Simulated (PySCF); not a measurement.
Geometry relaxation, with input and output: KBr (part 1 of 5)

KBr, SMILES [K][Br], computed with BP86/6-31G**, RKS (PySCF 2.14.0).

The run did not end well. The geometry comes from this level: PBE0-D4/def2-TZVP symmetrised. Figures and captions count atoms from 1; the log counts them from 0 in places.

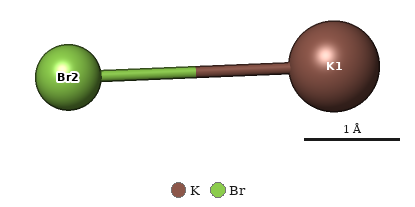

Fig. 1: The starting structure (ball-and-stick view, seen at a tilt; atoms are numbered from 1 in the order of the input). Sticks mark near contacts. Bond lengths as drawn: Br–K 2.85 Å.

The input (calc.py)
```python
import numpy
from pyscf import gto, dft, symm
from pyscf.hessian import thermo
from pyscf.geomopt.geometric_solver import kernel as optimise

system = gto.M(
    atom=[
    ('K', (0.000000, 0.000000, -1.424028)),
    ('Br', (0.000000, 0.000000, 1.424028)),
],
    spin=0,
    basis='6-31g**',
    verbose=3,
    max_memory=1860,
)

mf = dft.RKS(system, xc='bp86')
mf.conv_tol = 1e-10
mf.grids.level = 4
converged, mol_eq = optimise(mf, maxsteps=60, convergence_set='GAU_TIGHT')
print('converged:', converged)
print(mol_eq.tostring())

mf.reset(mol_eq)
system = mol_eq
mf.kernel()
if not mf.converged:
    mf = mf.newton().run(mf.mo_coeff, mf.mo_occ)
e_tot = mf.e_tot
print('E(%s) = %.9f' % ('BP86', e_tot))
hess = mf.Hessian().kernel()
modes = thermo.harmonic_analysis(system, hess)
print('frequencies (1/cm)', numpy.round(modes['freq_wavenumber'], 1))
symm.geom.TOLERANCE = 1e-3  # for the symmetry number
th = thermo.thermo(mf, modes['freq_au'], 298.15, 101325)
thermo.dump_thermo(system, th)
```

Run as:
```bash
OMP_NUM_THREADS=1 python calc.py
```

The program's output
```
#|     Arguments passed to driver run_optimizer():      |#
convergence_set           GAU_TIGHT
customengine              <pyscf.geomopt.geometric_solver.PySCFEngine object>
maxiter                   60
----------------------------------------------------------
Custom engine selected.
Bonds will be generated from interatomic distances less than 1.20 times sum of covalent radii
6 internal coordinates being used (instead of 6 Cartesians)
Internal coordinate system (atoms numbered from 1):
Distance 1-2
Translation-X 1-2
Translation-Y 1-2
Translation-Z 1-2
Rotation-A 1-2
Rotation-B 1-2
Rotation-C 1-2
<class 'geometric.internal.Distance'> : 1
<class 'geometric.internal.TranslationX'> : 1
<class 'geometric.internal.TranslationY'> : 1
<class 'geometric.internal.TranslationZ'> : 1
<class 'geometric.internal.RotationA'> : 1
<class 'geometric.internal.RotationB'> : 1
<class 'geometric.internal.RotationC'> : 1
> ===== Optimization Info: ====
> Job type: Energy minimization
> Maximum number of optimization cycles: 60
> Initial / maximum trust radius (Angstrom): 0.100 / 0.300
> Convergence Criteria:
> Will converge when all 5 criteria are reached:
>  |Delta-E| < 1.00e-06
>  RMS-Grad  < 1.00e-05
>  Max-Grad  < 1.50e-05
>  RMS-Disp  < 4.00e-05
>  Max-Disp  < 6.00e-05
> === End Optimization Info ===

Geometry optimization cycle 1
Cartesian coordinates (Angstrom)
 Atom        New coordinates             dX        dY        dZ
   K   0.000000   0.000000  -1.424028    0.000000  0.000000  0.000000
  Br   0.000000   0.000000   1.424028    0.000000  0.000000  0.000000

WARN: Mole.unit (angstrom) is changed to Bohr

converged SCF energy = -3174.13601037591
--------------- RKS_Scanner gradients ---------------
         x                y                z
0 K     0.0000000000    -0.0000000000     0.0039366062
1 Br    -0.0000000000     0.0000000000    -0.0038981772
----------------------------------------------
cycle 1: E = -3174.13601038  dE = -3174.14  norm(grad) = 0.0055401
Step    0 : Gradient = 3.917e-03/3.937e-03 (rms/max) Energy = -3174.1360103759
Hessian Eigenvalues: 4.76402e-02 5.00000e-02 5.00000e-02 ... 5.00000e-02 5.00000e-02 5.00000e-02

Geometry optimization cycle 2
Cartesian coordinates (Angstrom)
 Atom        New coordinates             dX        dY        dZ
   K  -0.000000   0.000000  -1.446191   -0.000000  0.000000 -0.022163
  Br   0.000000  -0.000000   1.445378    0.000000 -0.000000  0.021350
converged SCF energy = -3174.1361778752
--------------- RKS_Scanner gradients ---------------
         x                y                z
0 K     0.0000000000     0.0000000000     0.0002119631
1 Br    -0.0000000000     0.0000000000    -0.0001764242
----------------------------------------------
cycle 2: E = -3174.13617788  dE = -0.000167499  norm(grad) = 0.000275779
Step    1 : Displace = 2.176e-02/2.176e-02 (rms/max) Trust = 1.000e-01 (=) Grad = 1.950e-04/2.120e-04 (rms/max) E (change) = -3174.1361778752 (-1.675e-04) Quality = 1.040
Hessian Eigenvalues: 4.52433e-02 5.00000e-02 5.00000e-02 ... 5.00000e-02 5.00000e-02 5.00347e-02

Geometry optimization cycle 3
Cartesian coordinates (Angstrom)
 Atom        New coordinates             dX        dY        dZ
   K  -0.000000   0.000000  -1.447724   -0.000000 -0.000000 -0.001532
  Br   0.000000  -0.000000   1.446119    0.000000 -0.000000  0.000741
converged SCF energy = -3174.13617850906
--------------- RKS_Scanner gradients ---------------
         x                y                z
0 K     0.0000000000    -0.0000000000     0.0000323279
1 Br    -0.0000000000    -0.0000000000     0.0000030611
----------------------------------------------
cycle 3: E = -3174.13617851  dE = -6.33859e-07  norm(grad) = 3.24725e-05
Step    2 : Displace = 1.137e-03/1.137e-03 (rms/max) Trust = 1.414e-01 (+) Grad = 2.296e-05/3.233e-05 (rms/max) E (change) = -3174.1361785091 (-6.339e-07) Quality = 1.473
Hessian Eigenvalues: 3.70803e-02 5.00000e-02 5.00000e-02 ... 5.00000e-02 5.00000e-02 5.47139e-02

Geometry optimization cycle 4
Cartesian coordinates (Angstrom)
 Atom        New coordinates             dX        dY        dZ
   K  -0.000000   0.000000  -1.448287   -0.000000  0.000000 -0.000563
  Br   0.000000  -0.000000   1.445819    0.000000 -0.000000 -0.000300
converged SCF energy = -3174.13617852545
--------------- RKS_Scanner gradients ---------------
         x                y                z
0 K     0.0000000000    -0.0000000000     0.0000116518
1 Br     0.0000000000    -0.0000000000     0.0000237137
----------------------------------------------
cycle 4: E = -3174.13617853  dE = -1.6385e-08  norm(grad) = 2.64216e-05
Step    3 : Displace = 1.315e-04/1.315e-04 (rms/max) Trust = 2.000e-01 (+) Grad = 1.868e-05/2.371e-05 (rms/max) E (change) = -3174.1361785254 (-1.639e-08) Quality = 0.907
Hessian Eigenvalues: 6.71653e-03 5.00000e-02 5.00000e-02 ... 5.00000e-02 5.00000e-02 8.59998e-02

Geometry optimization cycle 5
Cartesian coordinates (Angstrom)
 Atom        New coordinates             dX        dY        dZ
   K  -0.000000   0.000000  -1.451046   -0.000000  0.000000 -0.002759
  Br  -0.000000  -0.000000   1.443719   -0.000000  0.000000 -0.002100
converged SCF energy = -3174.1361785215
--------------- RKS_Scanner gradients ---------------
         x                y                z
0 K     0.0000000000    -0.0000000000    -0.0000401334
1 Br    -0.0000000000    -0.0000000000     0.0000754422
----------------------------------------------
cycle 5: E = -3174.13617852  dE = 3.94448e-09  norm(grad) = 8.5453e-05
Step    4 : Displace = 3.295e-04/3.295e-04 (rms/max) Trust = 2.828e-01 (+) Grad = 6.042e-05/7.544e-05 (rms/max) E (change) = -3174.1361785215 (+3.944e-09) Quality = -0.051
Hessian Eigenvalues: 1.94898e-03 5.00000e-02 5.00000e-02 ... 5.00000e-02 5.00000e-02 1.23851e-01

Geometry optimization cycle 6
Cartesian coordinates (Angstrom)
 Atom        New coordinates             dX        dY        dZ
   K  -0.000000   0.000000  -1.454531   -0.000000  0.000000 -0.003486
  Br  -0.000000  -0.000000   1.440562   -0.000000  0.000000 -0.003157
converged SCF energy = -3174.13617849551
--------------- RKS_Scanner gradients ---------------
         x                y                z
0 K    -0.0000000000     0.0000000000    -0.0000658468
1 Br     0.0000000000     0.0000000000     0.0001011288
----------------------------------------------
cycle 6: E = -3174.1361785  dE = 2.59934e-08  norm(grad) = 0.000120677
Step    5 : Displace = 1.644e-04/1.644e-04 (rms/max) Trust = 1.647e-04 (-) Grad = 8.533e-05/1.011e-04 (rms/max) E (change) = -3174.1361784955 (+2.599e-08) Quality = -0.198
Hessian Eigenvalues: 2.78154e-04 5.00000e-02 5.00000e-02 ... 5.00000e-02 5.00000e-02 1.29373e-01

Geometry optimization cycle 7
Cartesian coordinates (Angstrom)
 Atom        New coordinates             dX        dY        dZ
   K  -0.000000   0.000000  -1.457145   -0.000000  0.000000 -0.002614
  Br  -0.000000  -0.000000   1.437793    0.000000  0.000000 -0.002769
converged SCF energy = -3174.1361785098
--------------- RKS_Scanner gradients ---------------
         x                y                z
0 K     0.0000000000     0.0000000000    -0.0000537210
1 Br     0.0000000000     0.0000000000     0.0000890156
----------------------------------------------
cycle 7: E = -3174.13617851  dE = -1.42918e-08  norm(grad) = 0.00010397
Step    6 : Displace = 7.774e-05/7.774e-05 (rms/max) Trust = 8.218e-05 (-) Grad = 7.352e-05/8.902e-05 (rms/max) E (change) = -3174.1361785098 (-1.429e-08) Quality = 0.082
Hessian Eigenvalues: 3.67894e-05 5.00000e-02 5.00000e-02 ... 5.00000e-02 5.00000e-02 5.77327e-02

Geometry optimization cycle 8
Cartesian coordinates (Angstrom)
 Atom        New coordinates             dX        dY        dZ
   K  -0.000000   0.000000  -1.457338   -0.000000 -0.000000 -0.000193
  Br  -0.000000  -0.000000   1.437252    0.000000  0.000000 -0.000541
converged SCF energy = -3174.13617852879
--------------- RKS_Scanner gradients ---------------
         x                y                z
0 K    -0.0000000000     0.0000000000    -0.0000264474
1 Br     0.0000000000    -0.0000000000     0.0000617709
----------------------------------------------
cycle 8: E = -3174.13617853  dE = -1.89934e-08  norm(grad) = 6.71946e-05
Step    7 : Displace = 1.740e-04/1.740e-04 (rms/max) Trust = 3.887e-05 (-) Grad = 4.751e-05/6.177e-05 (rms/max) E (change) = -3174.1361785288 (-1.899e-08) Quality = 0.320
Hessian Eigenvalues: 3.79594e-05 4.15299e-02 5.00000e-02 ... 5.00000e-02 5.00000e-02 5.00000e-02

Geometry optimization cycle 9
Cartesian coordinates (Angstrom)
 Atom        New coordinates             dX        dY        dZ
   K  -0.000000   0.000000  -1.458645   -0.000000 -0.000000 -0.001308
  Br  -0.000000   0.000000   1.435508   -0.000000  0.000000 -0.001744
converged SCF energy = -3174.13617852731
--------------- RKS_Scanner gradients ---------------
         x                y                z
0 K    -0.0000000000     0.0000000000     0.0000078930
1 Br    -0.0000000000    -0.0000000000     0.0000274683
----------------------------------------------
cycle 9: E = -3174.13617853  dE = 1.48339e-09  norm(grad) = 2.85798e-05
Step    8 : Displace = 2.183e-04/2.183e-04 (rms/max) Trust = 3.887e-05 (=) Grad = 2.021e-05/2.747e-05 (rms/max) E (change) = -3174.1361785273 (+1.483e-09) Quality = -0.012
Hessian Eigenvalues: 3.73630e-05 4.22325e-02 5.00000e-02 ... 5.00000e-02 5.00000e-02 5.00000e-02

Geometry optimization cycle 10
Cartesian coordinates (Angstrom)
 Atom        New coordinates             dX        dY        dZ
   K  -0.000000   0.000000  -1.459706   -0.000000  0.000000 -0.001061
  Br  -0.000000   0.000000   1.434356    0.000000  0.000000 -0.001152
converged SCF energy = -3174.13617852345
--------------- RKS_Scanner gradients ---------------
         x                y                z
0 K    -0.0000000000     0.0000000000     0.0000150487
1 Br     0.0000000000     0.0000000000     0.0000203206
----------------------------------------------
cycle 10: E = -3174.13617852  dE = 3.86262e-09  norm(grad) = 2.52862e-05
Step    9 : Displace = 4.548e-05/4.548e-05 (rms/max) Trust = 1.943e-05 (-) Grad = 1.788e-05/2.032e-05 (rms/max) E (change) = -3174.1361785234 (+3.863e-09) Quality = -0.052
Hessian Eigenvalues: 3.12917e-05 4.75552e-02 5.00000e-02 ... 5.00000e-02 5.00000e-02 5.00000e-02

Geometry optimization cycle 11
Cartesian coordinates (Angstrom)
 Atom        New coordinates             dX        dY        dZ
   K  -0.000000   0.000000  -1.460601   -0.000000  0.000000 -0.000895
  Br  -0.000000   0.000000   1.433434   -0.000000 -0.000000 -0.000922
converged SCF energy = -3174.13617852207
--------------- RKS_Scanner gradients ---------------
         x                y                z
0 K    -0.0000000000     0.0000000000     0.0000171711
1 Br     0.0000000000     0.0000000000     0.0000182006
----------------------------------------------
cycle 11: E = -3174.13617852  dE = 1.37925e-09  norm(grad) = 2.50222e-05
Step   10 : Displace = 1.349e-05/1.349e-05 (rms/max) Trust = 9.717e-06 (-) Grad = 1.769e-05/1.820e-05 (rms/max) E (change) = -3174.1361785221 (+1.379e-09) Quality = -0.023
Hessian Eigenvalues: 1.45228e-05 5.00000e-02 5.00000e-02 ... 5.00000e-02 5.00000e-02 7.34661e-02

Geometry optimization cycle 12
Cartesian coordinates (Angstrom)
 Atom        New coordinates             dX        dY        dZ
   K  -0.000000   0.000000  -1.461350    0.000000  0.000000 -0.000749
  Br  -0.000000   0.000000   1.432675   -0.000000 -0.000000 -0.000759
converged SCF energy = -3174.13617852151
--------------- RKS_Scanner gradients ---------------
         x                y                z
0 K     0.0000000000    -0.0000000000     0.0000179648
1 Br     0.0000000000     0.0000000000     0.0000174079
----------------------------------------------
cycle 12: E = -3174.13617852  dE = 5.58884e-10  norm(grad) = 2.50153e-05
Step   11 : Displace = 5.017e-06/5.017e-06 (rms/max) Trust = 4.859e-06 (-) Grad = 1.769e-05/1.796e-05 (rms/max) E (change) = -3174.1361785215 (+5.589e-10) Quality = -0.011
Hessian Eigenvalues: 1.45228e-05 5.00000e-02 5.00000e-02 ... 5.00000e-02 5.00000e-02 7.34661e-02

Geometry optimization cycle 13
Cartesian coordinates (Angstrom)
 Atom        New coordinates             dX        dY        dZ
   K  -0.000000   0.000000  -1.462284   -0.000000  0.000000 -0.000935
  Br  -0.000000   0.000000   1.431733   -0.000000 -0.000000 -0.000942
converged SCF energy = -3174.13617852109
--------------- RKS_Scanner gradients ---------------
         x                y                z
0 K     0.0000000000    -0.0000000000     0.0000185874
1 Br    -0.0000000000     0.0000000000     0.0000167860
----------------------------------------------
cycle 13: E = -3174.13617852  dE = 4.23825e-10  norm(grad) = 2.50451e-05
Step   12 : Displace = 3.967e-06/3.967e-06 (rms/max) Trust = 4.000e-06 (-) Grad = 1.771e-05/1.859e-05 (rms/max) E (change) = -3174.1361785211 (+4.238e-10) Quality = -0.007
Hessian Eigenvalues: 1.45228e-05 5.00000e-02 5.00000e-02 ... 5.00000e-02 5.00000e-02 7.34661e-02

Geometry optimization cycle 14
Cartesian coordinates (Angstrom)
 Atom        New coordinates             dX        dY        dZ
   K  -0.000000   0.000000  -1.462905   -0.000000  0.000000 -0.000621
  Br  -0.000000   0.000000   1.431111    0.000000 -0.000000 -0.000622
converged SCF energy = -3174.13617852103
--------------- RKS_Scanner gradients ---------------
         x                y                z
0 K     0.0000000000    -0.0000000000     0.0000186722
1 Br    -0.0000000000     0.0000000000     0.0000167012
----------------------------------------------
cycle 14: E = -3174.13617852  dE = 5.68434e-11  norm(grad) = 2.50516e-05
Step   13 : Displace = 5.374e-07/5.374e-07 (rms/max) Trust = 4.000e-06 (=) Grad = 1.771e-05/1.867e-05 (rms/max) E (change) = -3174.1361785210 (+5.684e-11) Quality = -0.001
Hessian Eigenvalues: 1.45228e-05 5.00000e-02 5.00000e-02 ... 5.00000e-02 5.00000e-02 7.34661e-02

Geometry optimization cycle 15
Cartesian coordinates (Angstrom)
 Atom        New coordinates             dX        dY        dZ
   K  -0.000000   0.000000  -1.463526   -0.000000  0.000000 -0.000621
  Br  -0.000000   0.000000   1.430490    0.000000 -0.000000 -0.000622
converged SCF energy = -3174.13617852099
--------------- RKS_Scanner gradients ---------------
         x                y                z
0 K    -0.0000000000    -0.0000000000     0.0000187227
1 Br     0.0000000000     0.0000000000     0.0000166508
----------------------------------------------
cycle 15: E = -3174.13617852  dE = 4.09273e-11  norm(grad) = 2.50557e-05
Step   14 : Displace = 3.208e-07/3.208e-07 (rms/max) Trust = 4.000e-06 (=) Grad = 1.772e-05/1.872e-05 (rms/max) E (change) = -3174.1361785210 (+4.093e-11) Quality = -0.001
Hessian Eigenvalues: 1.45228e-05 5.00000e-02 5.00000e-02 ... 5.00000e-02 5.00000e-02 7.34661e-02

Geometry optimization cycle 16
Cartesian coordinates (Angstrom)
 Atom        New coordinates             dX        dY        dZ
   K  -0.000000   0.000000  -1.464147    0.000000  0.000000 -0.000621
  Br  -0.000000   0.000000   1.429868   -0.000000 -0.000000 -0.000621
converged SCF energy = -3174.13617852097
--------------- RKS_Scanner gradients ---------------
         x                y                z
0 K    -0.0000000000    -0.0000000000     0.0000187528
1 Br    -0.0000000000     0.0000000000     0.0000166208
----------------------------------------------
cycle 16: E = -3174.13617852  dE = 1.72804e-11  norm(grad) = 2.50582e-05
Step   15 : Displace = 1.921e-07/1.921e-07 (rms/max) Trust = 4.000e-06 (=) Grad = 1.772e-05/1.875e-05 (rms/max) E (change) = -3174.1361785210 (+1.728e-11) Quality = -0.000
Hessian Eigenvalues: 1.45228e-05 5.00000e-02 5.00000e-02 ... 5.00000e-02 5.00000e-02 7.34661e-02
```

Timing: the PySCF run behind this (2 atoms in its input) lasted 6.8 min of wall time on one thread of Arm Neoverse V1. The host was shared with other jobs, which can slow a run.
